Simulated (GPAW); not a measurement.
Consider Al on a Ga site in GaN (monolayer).

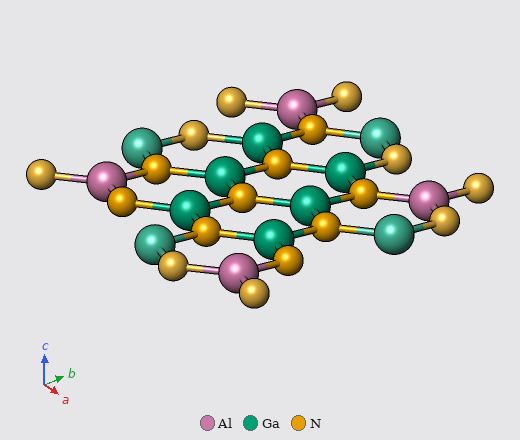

The structure (aluminium pink, gallium teal, nitrogen orange). Some periodic images of atoms are drawn too.

```xyz
14
Lattice="-8.0250 2.7799 0.0000 1.6050 -8.3398 0.0000 0.0000 0.0000 10.4000" Properties=species:S:1:pos:R:3
Al    1.6005   -8.3351    5.1996
Ga   -3.1961    0.0044    5.2015
Ga   -6.4331    0.0199    5.2021
Ga   -1.5861   -2.7649    5.2023
Ga   -4.8290   -2.7898    5.1963
Ga   -0.0064   -5.5809    5.2008
Ga   -3.2342   -5.5405    5.1967
N    -4.8792   -4.6567    5.1896
N     0.0509   -7.4449    5.2023
N    -4.8085    0.9352    5.1999
N     0.0010   -1.7824    5.2070
N    -3.2158   -1.8604    5.1999
N    -6.4341   -1.8410    5.2000
N    -1.6083   -4.6286    5.2000
```

Absorber: atom 1, with 3 N at 1.79 Å (trigonal planar; the defect atom itself). Method: GPAW, PBE, excited-electron core hole (neutral cell), 14-atom cell with 8.5 Å between holes, 3×3×1 k points, dipole transitions, Gaussian full width 0.9 eV up to 4 eV, rising linearly to 3.5 eV at 25 eV.

Q: Where do the maxima of the Al K edge fall?

Main maxima up to 20 eV above the zero (height): 2.0 eV (3.19), 6.5 eV (1.68), 10.9 eV (1.23) and 19.4 eV (1.85). A K edge sees empty p states; at this planar three-fold site the curve for the electric vector normal to the plane peaks at 2.0 eV, where it is mainly π* that absorbs: that direction carries over 70 % of the weight there. The total-energy difference is 1572.03 eV. One term is added: -13.99 eV, since the hole is spin-paired here and a spin-polarised one costs that much less in the free atom (computed apart). The photon energy is then 1558.04 eV. The tabulated edge of the element is 1559 eV. The functional leaves an error of a few eV in such absolute values.

The Al K spectrum (energy from the bottom of the conduction band, which holds the excited electron; intensity scaled to a mean of 1 over the first 20 eV):

```csv
E (eV),isotropic,ε ∥ x,ε ∥ z
-2.0,0.00,0.00,0.00
-0.5,0.00,0.00,0.00
1.0,0.13,0.04,0.30
2.5,1.74,0.55,4.12
4.0,0.30,0.41,0.08
5.5,0.54,0.55,0.52
7.0,1.40,1.55,1.11
8.5,1.03,1.42,0.25
10.0,1.15,1.34,0.78
11.5,1.15,1.20,1.06
13.0,0.69,0.72,0.64
14.5,0.57,0.53,0.63
16.0,0.68,0.69,0.65
17.5,1.12,1.38,0.60
19.0,1.79,2.33,0.71
20.5,1.57,1.88,0.95
```

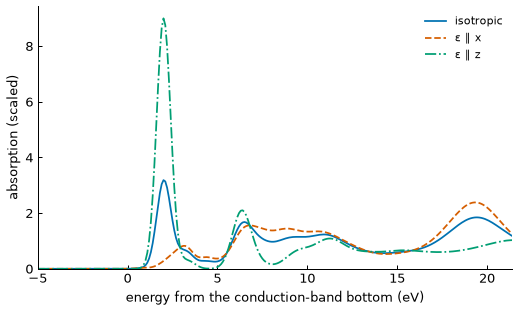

The Al K edge.

Some eV above the zero the states pass the vacuum level, and features normal to the sheet may then be states of the box. In so small a cell the defects form an ordered array, and no site is far from one. The mesh is coarse (0.28 Å⁻¹ between points), so small maxima may be mesh ripples. Lifetime broadening is put in by hand, and intensities beyond about 20 eV depend on it and on the partial waves.

What the underlying runs cost (GPAW, PBE, AlGa6N7, 14 atoms, cutoff 450 eV), all on 4 MPI ranks of Arm Neoverse V1, shared host:

| run | k-mesh | spectrum's k-mesh | empty bands | core hole | wall time |
| --- | --- | --- | --- | --- | --- |
| SCF | 4×4×1 | – | – | – | 60 s |
| core-level spectrum | 2×2×1 | 3×3×1 | 182 | XCH | 3.4 min |

[Banner, clock and machine lines of the logs are left out without a mark of their own.]

[Logs are printed without paths, hosts, clocks, repeated set-up lines and the standing remarks that a program may print on its own settings, such as how far it seeks lower states.]

[Hosts, paths, dates, database ids (printed as entryN), source tags and the programs' standing remarks are cut or masked in the printed files.]

[Lists of maxima count a maximum above −3 eV only where it reaches 4 % of the highest in the window and stands out from its surroundings by 2 % of it (1.5 % where it reaches 55 %); shoulders and weaker maxima are passed over, and of the rest the first, up to two pre-edge ones and the few strongest are named.]
